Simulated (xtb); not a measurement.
# Run report: B5H9, molecular dynamics (part 1 of 2)

The run: molecular dynamics of B5H9 (nido-B5H9). Method and program: GFN2-xTB (xtb 6.7.1).

The geometry was optimised with GFN2-xTB.

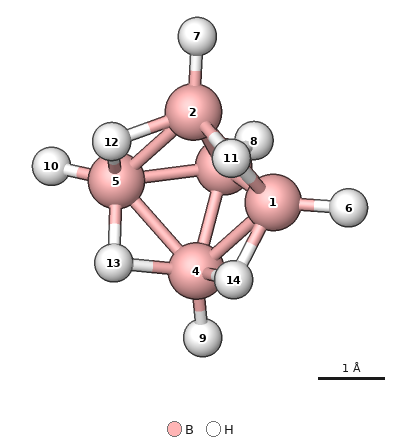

Fig. 1: The starting structure (ball-and-stick view, seen at a tilt; atoms are numbered from 1 in the order of the input). Bond lengths as drawn: B–B 1.70 to 1.83 Å and B–H 1.17 to 1.34 Å.

### The input (input.xyz)
```
14

B     -1.19377     0.49774     0.06604
B      0.33017     0.65600     1.06632
B     -0.27610    -0.84966     0.55580
B     -0.30273    -0.57027    -1.12229
B      1.22190    -0.41050    -0.12364
H     -2.32543     0.74477     0.25489
H      0.56153     1.04518     2.14906
H     -0.58315    -1.79613     1.17500
H     -0.63689    -1.27726    -1.99741
H      2.24991    -0.97633    -0.10345
H     -0.44235     1.54921     0.42789
H      1.40254     0.85528     0.28319
H      0.91994    -0.08088    -1.38782
H     -0.92558     0.61287    -1.24357
```

### File .CHRG
```
0
```

### File .UHF
```
0
```

### File detailed.inp
```
$md
   temp=300
   time=0.2
   step=2
   dump=20
   hmass=1
   shake=0
   nvt=false
$end
```

Run on 1 thread of Intel Xeon @ 2.50GHz (Skylake/Cascade Lake), 189 GiB of memory available, shared host.

Launched with:
```bash
xtb input.xyz --gfn 2 -I detailed.inp --md > out.txt 2> xtb.err
```

### Output
```
* xtb version 6.7.1
   ID    Z sym.   atoms
    1    5 B      1-5
    2    1 H      6-14

           -------------------------------------------------
          |                Calculation Setup                |
           -------------------------------------------------

          program call               : xtb input.xyz --gfn 2 -I detailed.inp --md
          coordinate file            : input.xyz
          omp threads                :                     1

molecular fragmentation (1/2 indicates fragments):
11111111111112
# atoms in fragment 1/2:    13     1
 fragment masses (1/2) :       62.12        1.01
CMA distance (Bohr)    :   3.344
constraining FC (au)   :  0.0500

           -------------------------------------------------
          |                 G F N 2 - x T B                 |
           -------------------------------------------------

      * Hamiltonian:
        H0-scaling (s, p, d)           1.850000    2.230000    2.230000
        zeta-weighting                 0.500000
      * Dispersion:
        s8                             2.700000
        a1                             0.520000
        a2                             5.000000
        s9                             5.000000
      * Repulsion:
        kExp                           1.500000    1.000000
        rExp                           1.000000
      * Coulomb:
        alpha                          2.000000
        third order                    shell-resolved
        anisotropic                    true
        a3                             3.000000
        a5                             4.000000
        cn-shift                       1.200000
        cn-exp                         4.000000
        max-rad                        5.000000

          ...................................................
          :                      SETUP                      :
          :.................................................:
          :  # basis functions                  29          :
          :  # atomic orbitals                  29          :
          :  # shells                           19          :
          :  # electrons                        24          :
          :  max. iterations                   250          :
          :  Hamiltonian                  GFN2-xTB          :
          :  restarted?                      false          :
          :  GBSA solvation                  false          :
          :  PC potential                    false          :
          :  electronic temp.          300.0000000     K    :
          :  accuracy                    1.0000000          :
          :  -> integral cutoff          0.2500000E+02      :
          :  -> integral neglect         0.1000000E-07      :
          :  -> SCF convergence          0.1000000E-05 Eh   :
          :  -> wf. convergence          0.1000000E-03 e    :
          :  Broyden damping             0.4000000          :
          :  net charge                          0          :
          :  unpaired electrons                  0          :
          ...................................................

 iter      E             dE          RMSdq      gap      omega  full diag
   1    -10.2845721 -0.102846E+02  0.119E+01    5.72       0.0  T
   2    -10.7389602 -0.454388E+00  0.741E+00    4.97       1.0  T
   3    -10.7300524  0.890777E-02  0.346E+00    5.71       1.0  T
   4    -10.7045280  0.255245E-01  0.215E+00    4.73       1.0  T
   5    -10.7850442 -0.805163E-01  0.292E-01    5.21       1.0  T
   6    -10.7850315  0.127293E-04  0.130E-01    5.25       1.0  T
   7    -10.7851661 -0.134540E-03  0.558E-02    5.23       1.0  T
   8    -10.7851929 -0.268173E-04  0.120E-02    5.24       2.2  T
   9    -10.7851932 -0.272840E-06  0.606E-03    5.24       4.4  T
  10    -10.7851933 -0.188491E-06  0.325E-03    5.24       8.2  T
  11    -10.7851934 -0.106698E-06  0.133E-03    5.24      20.1  T
  12    -10.7851935 -0.102718E-07  0.767E-04    5.24      34.8  T
  13    -10.7851935 -0.596190E-08  0.117E-04    5.24     229.3  T

   *** convergence criteria satisfied after 13 iterations ***

         #    Occupation            Energy/Eh            Energy/eV
      -------------------------------------------------------------
         1        2.0000           -0.5227265             -14.2241
       ...           ...                  ...                  ...
         6        2.0000           -0.4241985             -11.5430
         7        2.0000           -0.4125602             -11.2263
         8        2.0000           -0.3997076             -10.8766
         9        2.0000           -0.3996759             -10.8757
        10        2.0000           -0.3706346             -10.0855
        11        2.0000           -0.3309052              -9.0044
        12        2.0000           -0.3308872              -9.0039 (HOMO)
        13                         -0.1384988              -3.7687 (LUMO)
        14                         -0.0307540              -0.8369
        15                         -0.0305817              -0.8322
        16                          0.0619569               1.6859
        17                          0.0948116               2.5800
       ...                                ...                  ...
        29                          0.6321796              17.2025
      -------------------------------------------------------------
                  HL-Gap            0.1923884 Eh            5.2352 eV
             Fermi-level           -0.2346930 Eh           -6.3863 eV

 SCC (total)                   0 d,  0 h,  0 min,  0.015 sec
 SCC setup                      ...        0 min,  0.000 sec (  0.995%)
 Dispersion                     ...        0 min,  0.000 sec (  0.731%)
 classical contributions        ...        0 min,  0.000 sec (  0.259%)
 integral evaluation            ...        0 min,  0.002 sec ( 12.294%)
 iterations                     ...        0 min,  0.008 sec ( 52.296%)
 molecular gradient             ...        0 min,  0.005 sec ( 32.099%)
 printout                       ...        0 min,  0.000 sec (  1.106%)

         :::::::::::::::::::::::::::::::::::::::::::::::::::::
         ::                     SUMMARY                     ::
         :::::::::::::::::::::::::::::::::::::::::::::::::::::
         :: total energy             -10.673842338704 Eh    ::
         :: gradient norm              0.000100927609 Eh/a0 ::
         :: HOMO-LUMO gap              5.235154394803 eV    ::
         ::.................................................::
         :: SCC energy               -10.785186275534 Eh    ::
         :: -> isotropic ES            0.091465553115 Eh    ::
         :: -> anisotropic ES          0.004719080687 Eh    ::
         :: -> anisotropic XC          0.005563913772 Eh    ::
         :: -> dispersion             -0.008222277926 Eh    ::
         :: repulsion energy           0.111343936829 Eh    ::
         :: add. restraining           0.000000000000 Eh    ::
         :: total charge               0.000000000000 e     ::
         :::::::::::::::::::::::::::::::::::::::::::::::::::::

           -------------------------------------------------
          |                Property Printout                |
           -------------------------------------------------

    * Orbital Energies and Occupations

         #    Occupation            Energy/Eh            Energy/eV
      -------------------------------------------------------------
         1        2.0000           -0.5227265             -14.2241
         2        2.0000           -0.4852767             -13.2051
         3        2.0000           -0.4852438             -13.2042
         4        2.0000           -0.4413992             -12.0111
         5        2.0000           -0.4403400             -11.9823
         6        2.0000           -0.4241985             -11.5430
         7        2.0000           -0.4125602             -11.2263
         8        2.0000           -0.3997076             -10.8766
         9        2.0000           -0.3996759             -10.8757
        10        2.0000           -0.3706346             -10.0855
        11        2.0000           -0.3309052              -9.0044
        12        2.0000           -0.3308872              -9.0039 (HOMO)
        13                         -0.1384988              -3.7687 (LUMO)
        14                         -0.0307540              -0.8369
        15                         -0.0305817              -0.8322
        16                          0.0619569               1.6859
        17                          0.0948116               2.5800
        18                          0.1431075               3.8942
        19                          0.2537746               6.9056
        20                          0.2761551               7.5146
        21                          0.2768269               7.5328
        22                          0.3177778               8.6472
        23                          0.3188887               8.6774
       ...                                ...                  ...
        29                          0.6321796              17.2025
      -------------------------------------------------------------
                  HL-Gap            0.1923884 Eh            5.2352 eV
             Fermi-level           -0.2346930 Eh           -6.3863 eV

     #   Z          covCN         q      C6AA      α(0)
     1   5 B        5.123     0.115    20.725     7.335
     2   5 B        5.120     0.115    20.722     7.335
     3   5 B        4.725     0.020    22.376     7.622
     4   5 B        5.119     0.115    20.720     7.334
     5   5 B        5.124     0.115    20.727     7.336
     6   1 H        0.938    -0.103     5.672     3.724
     7   1 H        0.938    -0.103     5.671     3.723
     8   1 H        0.938    -0.114     6.060     3.849
     9   1 H        0.938    -0.103     5.671     3.723
    10   1 H        0.938    -0.103     5.672     3.724
    11   1 H        1.515     0.012     2.842     2.632
    12   1 H        1.515     0.012     2.842     2.632
    13   1 H        1.515     0.012     2.841     2.631
    14   1 H        1.516     0.012     2.841     2.631

 Mol. C6AA /au·bohr⁶  :       1736.151106
 Mol. C8AA /au·bohr⁸  :      44063.904559
 Mol. α(0) /au        :         66.229963

Wiberg/Mayer (AO) data.
largest (>0.10) Wiberg bond orders for each atom

 ---------------------------------------------------------------------------
     #   Z sym  total        # sym  WBO       # sym  WBO       # sym  WBO
```

The xtb run behind this (14 atoms in its input) needed 1.4 s of wall time on one thread of Intel Xeon at 2.5 GHz (Skylake/Cascade Lake). The machine was shared, so the time is rough.
